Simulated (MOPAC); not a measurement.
## Run report: C2H5BrClSSbSi, frequency calculation (part 3 of 3)

Continued. System: C2H5BrClSSbSi, SMILES S=CC(Cl)(Br)[SiH2][SbH2]. Method: PM6-D3H4, closed shell, dispersion D3H4 (MOPAC 23.2.5). The geometry was optimised with PM6-D3H4.

Geometry of the input (Å):
```
S  -0.0132  0.0137  0.0760
C  1.5769  0.0015  -0.0215
C  2.5088  1.1599  -0.0029
Cl 2.4102  1.9929  1.5733
Br 2.1113  2.4584  -1.4605
Si 4.4262  0.8099  -0.1525
Sb 5.3760  -0.3488  -2.1983
H  2.0928  -0.9765  -0.0877
H  4.6743  -0.0039  1.0996
H  5.0334  2.1773  0.0749
H  4.3117  -1.6936  -2.3240
H  4.7589  0.6320  -3.4682
```

## Output, continued
```
 VIBRATION          1    1A           ATOM PAIR      ENERGY CONTRIBUTION    RADIAL
 FREQUENCY           -66.58         S  1 -- C  2         +38.2% (-99.9%)      0.2%
 TRANSITION DIPOLE   0.2024         C  2 -- C  3         +24.7% (-99.9%)      0.0%
 TRAVEL (Ang.)       0.3581         C  2 -- H  8          +7.5% (-99.9%)     32.7%
 REDUCED MASS        7.8953         Cl 4 -- Si 6          +5.4% (-99.9%)      0.9%
 EFFECTIVE MASS    186.9963
 FORCE CONSTANT     -0.0206

 VIBRATION          2    2A           ATOM PAIR      ENERGY CONTRIBUTION    RADIAL
 FREQUENCY            52.30         Si 6 -- Sb 7         +12.2% (421.5%)      0.0%
 TRANSITION DIPOLE   0.0719         C  3 -- Si 6         +11.8% (413.5%)      0.3%
 TRAVEL (Ang.)       0.3613         C  2 -- C  3         +11.0% (399.8%)      0.0%
 REDUCED MASS        9.8760         Br 5 -- Si 6         +11.0% (399.2%)      8.8%
 EFFECTIVE MASS    700.2149         Cl 4 -- Si 6         +10.5% (390.1%)      0.3%
 FORCE CONSTANT      0.0159

 VIBRATION          3    3A           ATOM PAIR      ENERGY CONTRIBUTION    RADIAL
 FREQUENCY            63.85         C  2 -- C  3         +16.0% (260.4%)      0.0%
 TRANSITION DIPOLE   0.2067         C  2 -- H  8         +13.3% (237.9%)     63.1%
 TRAVEL (Ang.)       0.2297         Si 6 -- Sb 7         +10.2% (208.2%)      3.2%
 REDUCED MASS       20.0150         C  3 -- Si 6          +9.1% (196.9%)      6.2%
 EFFECTIVE MASS    347.2258
 FORCE CONSTANT      0.0481

 VIBRATION          4    4A           ATOM PAIR      ENERGY CONTRIBUTION    RADIAL
 FREQUENCY            93.25         Sb 7 -- H 11         +34.9% (379.2%)      1.6%
 TRANSITION DIPOLE   0.2171         Sb 7 -- H 12         +34.8% (378.7%)      2.1%
 TRAVEL (Ang.)       0.8291         C  3 -- Si 6          +4.3% (132.7%)      0.1%
 REDUCED MASS        1.0520         Br 5 -- Si 6          +3.5% (119.5%)     77.6%
 EFFECTIVE MASS     56.5639
 FORCE CONSTANT      0.0054

 VIBRATION          5    5A           ATOM PAIR      ENERGY CONTRIBUTION    RADIAL
 FREQUENCY           114.90         Cl 4 -- Si 6         +15.4% (166.9%)     63.3%
 TRANSITION DIPOLE   0.5590         C  3 -- Si 6         +13.0% (153.2%)      0.1%
 TRAVEL (Ang.)       0.2099         Si 6 -- Sb 7          +9.1% (128.2%)     30.5%
 REDUCED MASS       13.3254         Br 5 -- Si 6          +9.0% (127.9%)      4.0%
 EFFECTIVE MASS    103.8156
 FORCE CONSTANT      0.1036

 VIBRATION          6    6A           ATOM PAIR      ENERGY CONTRIBUTION    RADIAL
 FREQUENCY           124.48         C  3 -- Si 6         +15.3% (229.4%)      0.0%
 TRANSITION DIPOLE   0.2226         Br 5 -- Si 6         +14.8% (225.6%)     59.6%
 TRAVEL (Ang.)       0.3406         Cl 4 -- Si 6         +14.8% (225.5%)     10.6%
 REDUCED MASS        4.6692         Si 6 -- Sb 7         +13.9% (219.1%)      2.8%
 EFFECTIVE MASS    123.9856         Si 6 -- H 10         +10.8% (193.3%)     69.4%
 FORCE CONSTANT      0.0426

 VIBRATION          7    7A           ATOM PAIR      ENERGY CONTRIBUTION    RADIAL
 FREQUENCY           158.34         C  2 -- C  3         +16.0% (164.5%)      0.1%
 TRANSITION DIPOLE   0.2789         C  2 -- H  8         +12.3% (144.5%)     13.9%
 TRAVEL (Ang.)       0.2254         S  1 -- C  2          +9.9% (129.6%)      8.3%
 REDUCED MASS        8.3802         C  3 -- Si 6          +9.6% (127.4%)     24.8%
 EFFECTIVE MASS     59.9056
 FORCE CONSTANT      0.1238

 VIBRATION          8    8A           ATOM PAIR      ENERGY CONTRIBUTION    RADIAL
 FREQUENCY           217.00         C  2 -- C  3         +14.5% (108.5%)      0.0%
 TRANSITION DIPOLE   0.2106         Cl 4 -- Br 5         +11.7% ( 97.5%)     86.7%
 TRAVEL (Ang.)       0.1534         S  1 -- C  2         +11.5% ( 96.7%)     18.1%
 REDUCED MASS       13.2044         C  3 -- Cl 4         +11.3% ( 95.7%)      3.9%
 EFFECTIVE MASS     54.1576         C  3 -- Si 6         +10.9% ( 94.0%)      2.2%
 FORCE CONSTANT      0.3664         C  3 -- Br 5         +10.5% ( 92.3%)     51.0%

 VIBRATION          9    9A           ATOM PAIR      ENERGY CONTRIBUTION    RADIAL
 FREQUENCY           242.91         C  2 -- C  3         +24.8% (157.0%)      0.0%
 TRANSITION DIPOLE   0.3367         S  1 -- C  2         +14.6% (120.4%)      0.5%
 TRAVEL (Ang.)       0.2148         C  3 -- Br 5         +11.4% (106.6%)      1.1%
 REDUCED MASS        6.0166         C  3 -- Si 6         +11.1% (105.0%)      0.4%
 EFFECTIVE MASS     36.0286         Cl 4 -- Si 6         +10.1% (100.1%)      9.5%
 FORCE CONSTANT      0.2092

 VIBRATION         10   10A           ATOM PAIR      ENERGY CONTRIBUTION    RADIAL
 FREQUENCY           300.01         Si 6 -- Sb 7         +14.3% (112.3%)     36.0%
 TRANSITION DIPOLE   0.7673         Br 5 -- Si 6         +13.9% (110.6%)     67.3%
 TRAVEL (Ang.)       0.1544         Cl 4 -- Si 6         +13.4% (108.6%)      3.4%
 REDUCED MASS        9.4257         C  3 -- Si 6         +12.3% (104.1%)     37.3%
 EFFECTIVE MASS     49.4317         Si 6 -- H 10         +10.0% ( 94.1%)     28.2%
 FORCE CONSTANT      0.4999

 VIBRATION         11   11A           ATOM PAIR      ENERGY CONTRIBUTION    RADIAL
 FREQUENCY           392.68         Si 6 -- H 10         +31.6% ( 97.6%)      6.1%
 TRANSITION DIPOLE   0.3935         Si 6 -- H  9         +31.4% ( 97.3%)      5.5%
 TRAVEL (Ang.)       0.7373         Sb 7 -- H 11         +12.6% ( 61.6%)      0.1%
 REDUCED MASS        0.3159         Sb 7 -- H 12         +10.6% ( 56.6%)      0.1%
 EFFECTIVE MASS      3.8843
 FORCE CONSTANT      0.0287

 VIBRATION         12   12A           ATOM PAIR      ENERGY CONTRIBUTION    RADIAL
 FREQUENCY           425.95         Si 6 -- Sb 7         +16.1% (102.4%)     96.0%
 TRANSITION DIPOLE   0.8700         Cl 4 -- Si 6         +12.9% ( 91.6%)     99.7%
 TRAVEL (Ang.)       0.1146         Br 5 -- Si 6         +12.9% ( 91.6%)     17.4%
 REDUCED MASS       12.0549         C  3 -- Si 6         +12.7% ( 91.0%)     23.3%
 EFFECTIVE MASS     36.4788         Si 6 -- H 10         +12.0% ( 88.6%)      7.2%
 FORCE CONSTANT      1.2886         Si 6 -- H  9         +11.9% ( 88.2%)      6.4%

 VIBRATION         13   13A           ATOM PAIR      ENERGY CONTRIBUTION    RADIAL
 FREQUENCY           491.90         C  2 -- C  3         +16.9% ( 97.6%)      0.9%
 TRANSITION DIPOLE   0.7371         C  3 -- Br 5         +16.4% ( 96.1%)     93.9%
 TRAVEL (Ang.)       0.1976         S  1 -- C  2         +16.2% ( 95.5%)      0.0%
 REDUCED MASS        3.5091         C  3 -- Cl 4         +14.2% ( 89.5%)     13.6%
 EFFECTIVE MASS     21.6004         C  3 -- Si 6         +13.6% ( 87.5%)      4.3%
 FORCE CONSTANT      0.5003         C  2 -- H  8         +12.5% ( 84.0%)     69.0%

 VIBRATION         14   14A           ATOM PAIR      ENERGY CONTRIBUTION    RADIAL
 FREQUENCY           529.18         Sb 7 -- H 11         +28.8% ( 62.7%)      1.2%
 TRANSITION DIPOLE   0.2288         Sb 7 -- H 12         +28.2% ( 62.1%)      1.0%
 TRAVEL (Ang.)       0.4101         Cl 4 -- Si 6          +7.5% ( 32.0%)     49.5%
 REDUCED MASS        0.7578         Si 6 -- Sb 7          +7.3% ( 31.6%)     61.2%
 EFFECTIVE MASS      4.4221
 FORCE CONSTANT      0.1250

 VIBRATION         15   15A           ATOM PAIR      ENERGY CONTRIBUTION    RADIAL
 FREQUENCY           554.90         Si 6 -- H 10         +15.3% ( 56.9%)     14.9%
 TRANSITION DIPOLE   0.0980         Si 6 -- H  9         +15.0% ( 56.4%)     12.5%
 TRAVEL (Ang.)       0.4359         Sb 7 -- H 12         +10.1% ( 46.4%)      2.1%
 REDUCED MASS        0.6396         Sb 7 -- H 11          +8.8% ( 43.3%)      2.0%
 EFFECTIVE MASS      6.3789
 FORCE CONSTANT      0.1160

 VIBRATION         16   16A           ATOM PAIR      ENERGY CONTRIBUTION    RADIAL
 FREQUENCY           683.92         C  3 -- Cl 4         +24.7% ( 84.5%)     90.5%
 TRANSITION DIPOLE   1.0863         C  2 -- C  3         +16.4% ( 68.7%)      2.2%
 TRAVEL (Ang.)       0.1598         C  3 -- Si 6         +15.8% ( 67.6%)     11.7%
 REDUCED MASS        3.8613         C  3 -- Br 5         +15.7% ( 67.2%)     62.5%
 EFFECTIVE MASS     14.4493
 FORCE CONSTANT      1.0641

 VIBRATION         17   17A           ATOM PAIR      ENERGY CONTRIBUTION    RADIAL
 FREQUENCY           712.58         Si 6 -- H 10         +38.2% ( 72.7%)      0.0%
 TRANSITION DIPOLE   0.2617         Si 6 -- H  9         +23.3% ( 56.7%)      0.0%
 TRAVEL (Ang.)       0.4456         C  3 -- Cl 4          +9.6% ( 36.4%)     93.5%
 REDUCED MASS        0.4766         C  2 -- C  3          +6.5% ( 30.1%)      7.8%
 EFFECTIVE MASS      3.3237
 FORCE CONSTANT      0.1426

 VIBRATION         18   18A           ATOM PAIR      ENERGY CONTRIBUTION    RADIAL
 FREQUENCY           791.78         Si 6 -- H  9         +22.6% ( 61.2%)      0.1%
 TRANSITION DIPOLE   0.7363         C  2 -- C  3         +16.6% ( 52.4%)      1.5%
 TRAVEL (Ang.)       0.2856         C  3 -- Cl 4         +14.6% ( 49.1%)     15.0%
 REDUCED MASS        1.0439         C  3 -- Br 5         +14.3% ( 48.6%)     27.9%
 EFFECTIVE MASS      4.3004         C  3 -- Si 6         +13.9% ( 47.9%)     85.1%
 FORCE CONSTANT      0.3856         Si 6 -- H 10         +11.6% ( 43.7%)      0.0%

 VIBRATION         19   19A           ATOM PAIR      ENERGY CONTRIBUTION    RADIAL
 FREQUENCY           815.62         C  3 -- Si 6         +24.1% ( 80.5%)     92.9%
 TRANSITION DIPOLE   1.6037         C  2 -- C  3         +17.3% ( 68.3%)      0.2%
 TRAVEL (Ang.)       0.1485         C  3 -- Cl 4         +17.0% ( 67.5%)     26.2%
 REDUCED MASS        3.7466         C  3 -- Br 5         +16.3% ( 66.1%)     15.5%
 EFFECTIVE MASS     11.3703
 FORCE CONSTANT      1.4685

 VIBRATION         20   20A           ATOM PAIR      ENERGY CONTRIBUTION    RADIAL
 FREQUENCY           854.59         Sb 7 -- H 11         +38.6% ( 48.8%)      0.9%
 TRANSITION DIPOLE   0.6383         Sb 7 -- H 12         +38.0% ( 48.4%)      0.9%
 TRAVEL (Ang.)       0.4347         Si 6 -- H 10          +5.2% ( 18.0%)      0.3%
 REDUCED MASS        0.4176         Si 6 -- H  9          +5.1% ( 17.8%)      0.3%
 EFFECTIVE MASS      1.7113
 FORCE CONSTANT      0.1797

 VIBRATION         21   21A           ATOM PAIR      ENERGY CONTRIBUTION    RADIAL
 FREQUENCY           892.42         C  2 -- H  8         +38.6% ( 73.3%)      0.1%
 TRANSITION DIPOLE   0.6161         C  2 -- C  3         +18.7% ( 51.0%)      0.1%
 TRAVEL (Ang.)       0.2396         S  1 -- C  2          +8.4% ( 34.2%)      1.1%
 REDUCED MASS        1.3167         C  3 -- Cl 4          +8.0% ( 33.3%)     77.3%
 EFFECTIVE MASS      5.3362
 FORCE CONSTANT      0.6179

 VIBRATION         22   22A           ATOM PAIR      ENERGY CONTRIBUTION    RADIAL
 FREQUENCY           901.69         Si 6 -- H  9         +30.7% ( 52.3%)      1.6%
 TRANSITION DIPOLE   0.9967         Si 6 -- H 10         +28.8% ( 50.6%)      2.0%
 TRAVEL (Ang.)       0.4264         C  2 -- H  8         +15.1% ( 36.7%)      0.0%
 REDUCED MASS        0.4112         C  2 -- C  3          +7.7% ( 26.1%)      0.1%
 EFFECTIVE MASS      2.6215
 FORCE CONSTANT      0.1970

 VIBRATION         23   23A           ATOM PAIR      ENERGY CONTRIBUTION    RADIAL
 FREQUENCY           963.53         S  1 -- C  2         +28.3% ( 86.4%)     84.3%
 TRANSITION DIPOLE   1.2355         C  2 -- C  3         +26.9% ( 84.2%)     42.7%
 TRAVEL (Ang.)       0.1203         C  2 -- H  8         +11.6% ( 55.4%)     94.0%
 REDUCED MASS        4.8346         C  3 -- Si 6         +11.1% ( 54.1%)     27.8%
 EFFECTIVE MASS     16.0109         C  3 -- Cl 4         +10.9% ( 53.7%)     21.4%
 FORCE CONSTANT      2.6445         C  3 -- Br 5         +10.8% ( 53.4%)     11.1%

 VIBRATION         24   24A           ATOM PAIR      ENERGY CONTRIBUTION    RADIAL
 FREQUENCY          1243.37         C  2 -- H  8         +47.9% ( 80.8%)      0.9%
 TRANSITION DIPOLE   0.2530         C  2 -- C  3         +20.6% ( 53.0%)     99.9%
 TRAVEL (Ang.)       0.2230         S  1 -- C  2          +7.9% ( 32.9%)     87.9%
 REDUCED MASS        1.0902         C  3 -- Cl 4          +7.9% ( 32.8%)     22.5%
 EFFECTIVE MASS      4.8652
 FORCE CONSTANT      0.9930

 VIBRATION         25   25A           ATOM PAIR      ENERGY CONTRIBUTION    RADIAL
 FREQUENCY          1268.72         C  2 -- H  8         +34.5% ( 85.0%)      0.0%
 TRANSITION DIPOLE   0.9929         C  2 -- C  3         +31.3% ( 81.0%)     84.8%
 TRAVEL (Ang.)       0.1137         S  1 -- C  2         +22.3% ( 68.4%)     84.6%
 REDUCED MASS        4.1116         C  3 -- Si 6          +4.0% ( 29.0%)     57.4%
 EFFECTIVE MASS      9.5252
 FORCE CONSTANT      3.8993

 VIBRATION         26   26A           ATOM PAIR      ENERGY CONTRIBUTION    RADIAL
 FREQUENCY          2047.90         Si 6 -- H 10         +57.7% ( 76.2%)     98.7%
 TRANSITION DIPOLE   0.2443         Si 6 -- H  9         +41.7% ( 64.8%)     97.5%
 TRAVEL (Ang.)       0.2549         C  3 -- Si 6          +0.1% (  3.4%)     18.1%
 REDUCED MASS        0.5069         Cl 4 -- Si 6          +0.1% (  3.4%)      5.5%
 EFFECTIVE MASS      1.2197
 FORCE CONSTANT      1.2525

 VIBRATION         27   27A           ATOM PAIR      ENERGY CONTRIBUTION    RADIAL
 FREQUENCY          2071.32         Si 6 -- H  9         +56.1% ( 75.3%)     98.8%
 TRANSITION DIPOLE   0.2658         Si 6 -- H 10         +40.6% ( 64.0%)     97.9%
 TRAVEL (Ang.)       0.2556         Sb 7 -- H 11          +1.2% ( 11.2%)     99.4%
 REDUCED MASS        0.4984         Sb 7 -- H 12          +1.2% ( 11.0%)     99.4%
 EFFECTIVE MASS      1.4003
 FORCE CONSTANT      1.2600

 VIBRATION         28   28A           ATOM PAIR      ENERGY CONTRIBUTION    RADIAL
 FREQUENCY          2074.69         Sb 7 -- H 12         +51.7% ( 72.3%)     99.5%
 TRANSITION DIPOLE   0.3485         Sb 7 -- H 11         +45.9% ( 68.1%)     99.3%
 TRAVEL (Ang.)       0.2594         Si 6 -- H  9          +1.4% ( 12.0%)     98.5%
 REDUCED MASS        0.4829         Si 6 -- H 10          +1.0% ( 10.0%)     97.3%
 EFFECTIVE MASS      1.2110
 FORCE CONSTANT      1.2246

 VIBRATION         29   29A           ATOM PAIR      ENERGY CONTRIBUTION    RADIAL
 FREQUENCY          2094.97         Sb 7 -- H 11         +52.9% ( 72.3%)     99.8%
 TRANSITION DIPOLE   0.3761         Sb 7 -- H 12         +47.0% ( 68.2%)     99.7%
 TRAVEL (Ang.)       0.2530
 REDUCED MASS        0.5029
 EFFECTIVE MASS      1.1363
 FORCE CONSTANT      1.3003

 VIBRATION         30   30A           ATOM PAIR      ENERGY CONTRIBUTION    RADIAL
 FREQUENCY          2667.29         C  2 -- H  8         +98.5% ( 99.9%)    100.0%
 TRANSITION DIPOLE   0.7205         S  1 -- C  2          +0.7% (  8.6%)     21.4%
 TRAVEL (Ang.)       0.1647         C  2 -- C  3          +0.7% (  8.6%)     10.5%
 REDUCED MASS        0.9320
 EFFECTIVE MASS      1.3559
 FORCE CONSTANT      3.9067

           FORCE CONSTANT IN CARTESIAN COORDINATES (Millidynes/A)

    ATOM   CHEMICAL       X               Y               Z
   NUMBER   SYMBOL  FORCE CONSTANT  FORCE CONSTANT  FORCE CONSTANT

      1       S        6.305128        0.446597        0.182228
      2       C        8.239177        6.215373        2.315681
      3       C        5.147094        4.937838        3.153502
      4      Cl        0.354618        1.297207        2.655902
      5      Br        0.368559        1.210122        1.813081
      6      Si        3.884092        3.945068        3.770646
      7      Sb        2.219696        3.088933        3.186540
      8       H        1.586382        3.267735        0.245693
      9       H        0.334581        0.807488        1.912640
     10       H        0.635008        2.080089        0.319517
     11       H        0.990147        1.712467        0.225966
     12       H        0.375260        0.850561        1.702357

 *                    *
 * JOB ENDED NORMALLY *
 *                    *

 TOTAL JOB TIME:             1.70 SECONDS

 == MOPAC DONE ==
```

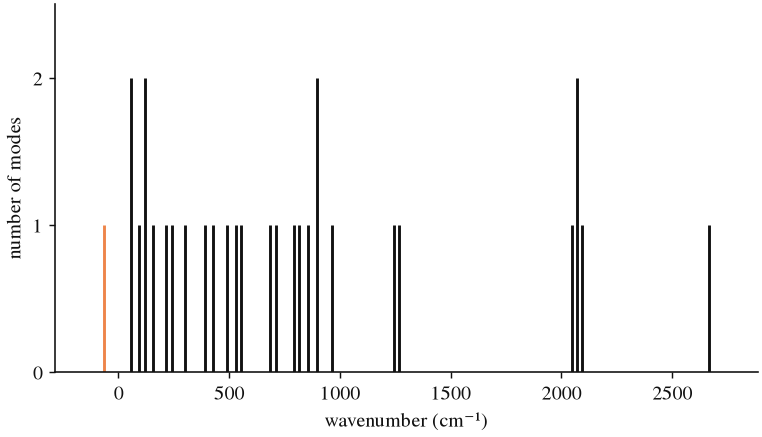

Figure 1. Harmonic vibrational wavenumbers from the force constants; neighbouring modes closer than 12 cm⁻¹ are counted in one stick, and imaginary ones are drawn at negative wavenumbers. 30 modes from 67i to 2667 cm⁻¹, 1 imaginary beyond 8i (67i cm⁻¹): not a clean minimum; so soft a mode can be a shallow saddle, an incomplete relaxation or noise of the force constants.

## Summary

- outcome: converged
- heat of formation: 13.46 kcal/mol
- basis functions: 58
- zero-point energy: 0.054325 hartree
- wavenumbers, lowest and highest: 67i and 2667 cm⁻¹
- hardware: 1 thread of Arm Neoverse N1, 98 GiB of memory available, shared host
- wall time: 2 s
- peak memory: 0.11 GiB

## Remarks

MOPAC's energies along a path are heats of formation.
